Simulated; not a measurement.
# Electrostatic potential of Y/Nb(110)

A slab of Y/Nb(110) between vacuum on both sides (PBE, 6 × 6 k-points in the plane). The curve is the electrostatic potential energy of an electron, averaged over planes parallel to the surface; zero is the Fermi level.

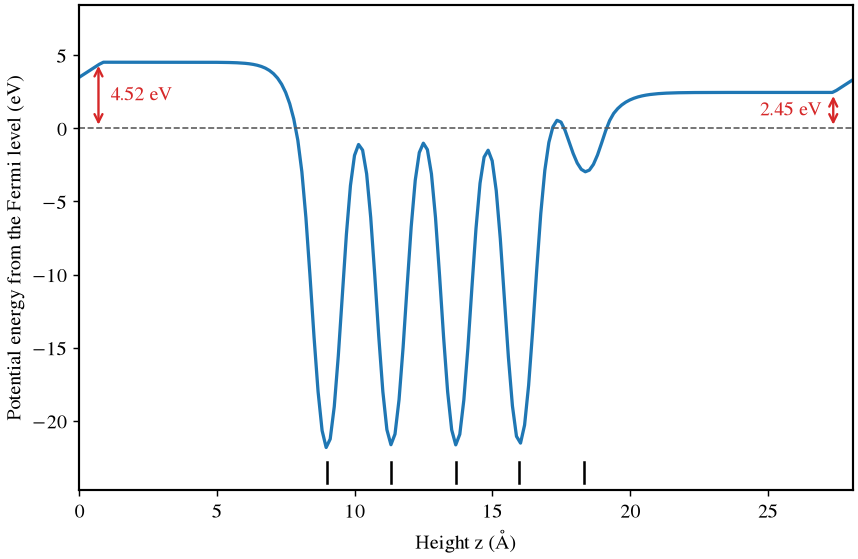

Away from the slab the potential is flat, and its height above the Fermi level is the work function: 2.45 eV on the upper face and 4.52 eV on the lower one. The difference of 2.07 eV is the step that the slab's dipole makes between its two sides. The kink at the cell's edge is the counter-step of the dipole correction. The ticks at the foot mark the five atomic layers, the adsorbate among them, 9.3 Å from the first to the last. There is one Y atom to 30.8 Å² of surface. Y sits on the upper face alone, in hollows; whether it would rather sit elsewhere isn't told here. The lower face is bare. Near the atoms the curve depends on how their cores are smoothed; only its flat parts count here. With so few layers the work function can still change by about a tenth of an eV as the slab grows.

Values given without a source come from calculations.

Measured cost: 7.6 min on 4 threads of Arm Neoverse V2, shared host (relaxation of atoms and DOS, PBE, YNb16, 17 atoms, k-mesh 6×6×1, cutoff 420 eV).
